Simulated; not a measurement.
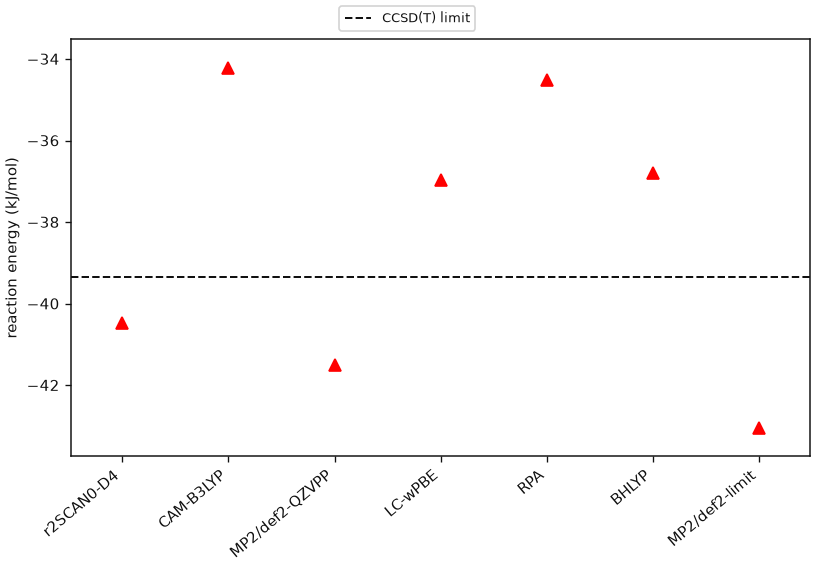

Electronic reaction energy of CH₆ClNSi (C[SiH](N)Cl) + HCl (Cl) → CH₄Cl₂Si (C[SiH](Cl)Cl) + NH₃ (N) (SMILES in brackets) at several levels (functionals in def2-TZVPP unless a basis is named), isolated molecules at PBE0-D4 triple-zeta geometries, minima by their frequencies, no zero-point or thermal terms. The line is frozen-core CCSD(T) at the basis limit (MP2 extrapolated from triple and quadruple zeta, plus CCSD(T) less MP2 in a smaller set). RPA holds a correlation term that converges slowly with the basis, so part of the distance to the limit is basis error. No dispersion term is added to CAM-B3LYP, LC-wPBE and BHLYP. The distance of MP2/def2-QZVPP to the limit includes basis error.

Which level comes closest to the line (CCSD(T) limit), and which misses most?

Answer. Closest r2SCAN0-D4 (−40.5 kJ/mol), against −39.3 kJ/mol; farthest CAM-B3LYP (−34.2 kJ/mol).

Give the values.

Answer.
```tsv
level	kJ/mol	less CCSD(T) limit
r2SCAN0-D4	−40.5	−1.1
CAM-B3LYP	−34.2	5.1
MP2/def2-QZVPP	−41.5	−2.2
LC-wPBE	−37.0	2.4
RPA	−34.5	4.8
BHLYP	−36.8	2.5
MP2/def2-limit	−43.0	−3.7
CCSD(T) limit	−39.3	0.0
```
